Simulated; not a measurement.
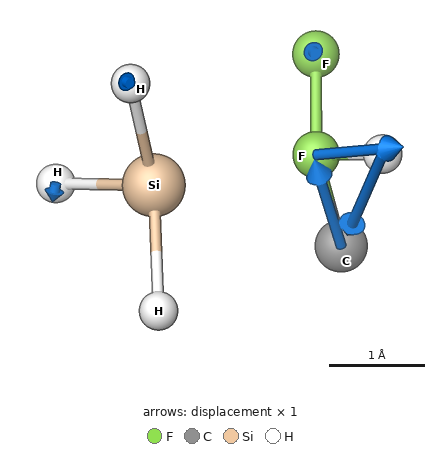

This is a relaxation of CH$_{4}$F$_{2}$Si. The starting structure is drawn; blue arrows show the displacements, at their true length. The two geometries are superimposed by the best rigid fit.

A ball-and-stick model, seen at a tilt.



Computed with RKS PBE-D4/def2-SVP. Settings: force threshold 0.03 eV/Å; at most 250 steps.

What did the optimiser do to the structure, and how much energy did it gain?

The atom that moves furthest after the best rigid fit is an H atom (1.64 Å). Largest moves by element: H 1.64 Å, F 1.31 Å, C 1.29 Å, Si 0.09 Å. Near-neighbour distances that change, for instance: F–H 0.910 → 2.019 Å, F–F 1.200 → 2.232 Å, F–Si 1.920 → 2.716 Å, C–Si 2.712 → 1.934 Å. New bonds form: C–F (2.07 → 1.38 Å), C–H (1.85 → 1.12 Å), C–Si (2.71 → 1.93 Å). Bonds break: F–F (1.20 → 2.23 Å), F–H (0.91 → 2.02 Å). After 39 accepted moves (40 points after the start) the energy has fallen by 604.0 kcal/mol. The largest force component goes from 28 to 0.0033 eV/Å. The line search rejected the trial step at point 21 of the run, counted from 0.

Run time: the run behind this (8 atoms in its input) took 47 s of wall time on 2 threads of Arm Neoverse V2. Launch command: `dft run in.yaml --threads 2 --pin off --events-out ev --progress --plain --max-ram 4352MiB`. The host was shared, so the time is rough. The program was a development build.
